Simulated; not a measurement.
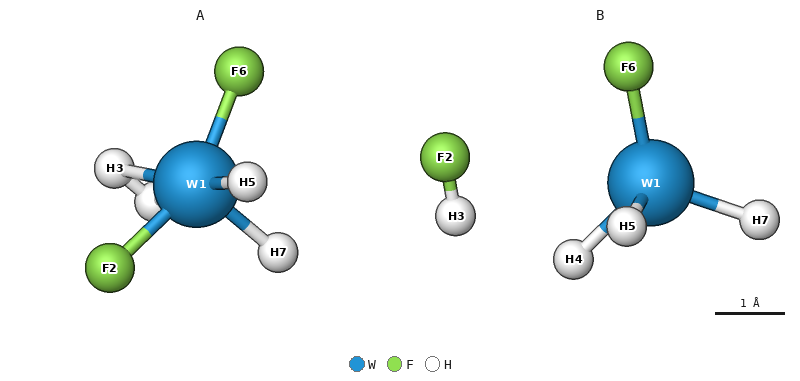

Two geometries of WH4F2, drawn at one scale. One is the start of a relaxation, the other its converged end. A ball-and-stick model, seen at a tilt.

Method: RKS B3LYP-D4/def2-SVP. Set-up: no spin polarisation; force threshold 0.03 eV/Å; at most 50 steps.

Q: Which of the two is the end point?

A: Structure A is the relaxed one. The run was meant to prepare an end point of a later path (reaction) calculation, from a guessed geometry; whether the relaxed structure still is that end point isn't judged here. The largest move after the best rigid fit is that of F2, 2.10 Å. By element the largest moves are F 2.10 Å, H 1.43 Å, W 0.95 Å. Among the contacts that change: F2–H3 0.928 → 2.587 Å, W1–F2 3.046 → 1.837 Å, H3–H4 1.894 → 0.824 Å, W1–H3 2.917 → 2.041 Å. New bonds form, among them: H3–H4 (1.89 → 0.82 Å), W1–F2 (3.05 → 1.84 Å), W1–H3 (2.92 → 2.04 Å). Bonds break, among them: F2–H3 (0.93 → 2.59 Å). Among the angles between lasting bonds that change: H4–W1–H5 87.0° → 169.9°, H4–W1–F6 127.3° → 88.2°, H4–W1–H7 109.3° → 77.9°. The energy falls by 233.7 kJ/mol in 40 accepted moves (43 points after the start). The largest force component goes from 0.32 to 0.019 eV/Å. The line search rejected the trial steps at points 12, 15, 29 of the run, counted from 0. The forces were under the threshold at step 7 (counted from 0), but the run went on from there.

Cost: the B3LYP-D4/def2-SVP relaxation behind this (7 atoms in its input) needed 2.9 min of wall time on one thread of AMD EPYC 7R43 (Zen 3), with a peak memory of 0.17 GiB. Launch command: `dft run input.yaml --threads 1 --pin off --max-ram 2048MiB --backend cpu --events-out ev --progress --plain --runs-dir out`. The host was shared with other jobs. The program was a development build.
